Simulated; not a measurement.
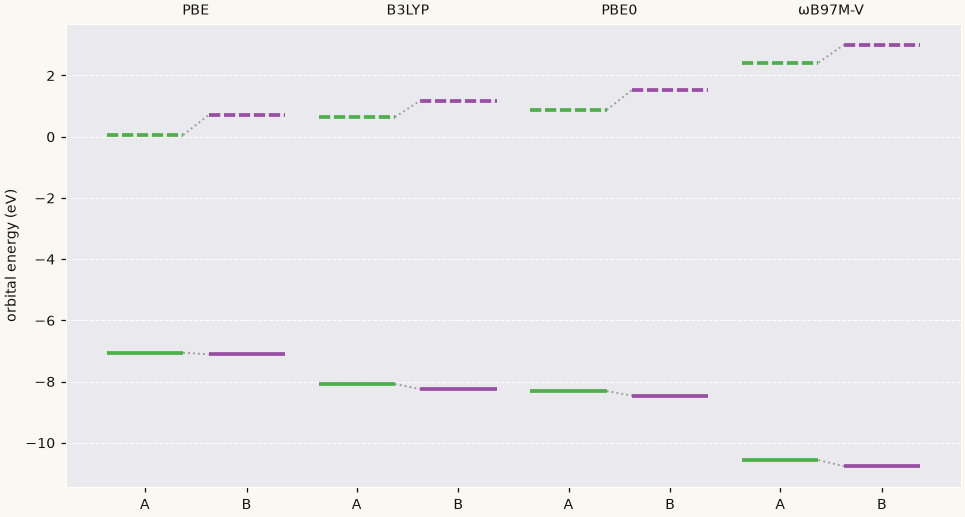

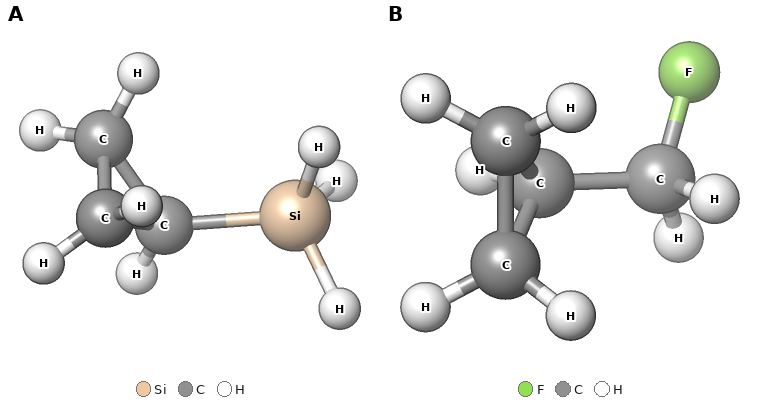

One change: A, C₃H₈Si (SMILES [SiH3]C1CC1), becomes B, C₄H₇F (SMILES FCC1CC1). SiH₃ on C is replaced by CH₂F (bound through C). HOMO (solid) and LUMO (dashed) computed in def2-TZVPP at PBE0-D4/def2-TZVP geometries, both minima by their frequencies, gas phase. Empty levels above zero depend strongly on the basis.

Question: What does the change do to HOMO and LUMO?

Answer: PBE: the HOMO falls by 0.05 eV, the LUMO rises by 0.65 eV, and the separation goes from 7.11 to 7.82 eV. B3LYP: the HOMO falls by 0.16 eV, the LUMO rises by 0.54 eV, and the separation goes from 8.72 to 9.43 eV. PBE0: the HOMO falls by 0.15 eV, the LUMO rises by 0.66 eV, and the separation goes from 9.18 to 9.99 eV. ωB97M-V: the HOMO falls by 0.21 eV, the LUMO rises by 0.58 eV, and the separation goes from 12.99 to 13.77 eV.

Question: Do the functionals agree on the effect?

Answer: They agree on the direction for both levels; the HOMO shift lies between −0.21 and −0.05 eV and the LUMO shift between 0.54 and 0.66 eV, while the separations themselves differ by up to 6.0 eV between functionals.

Caveats: one conformer of each flexible molecule.
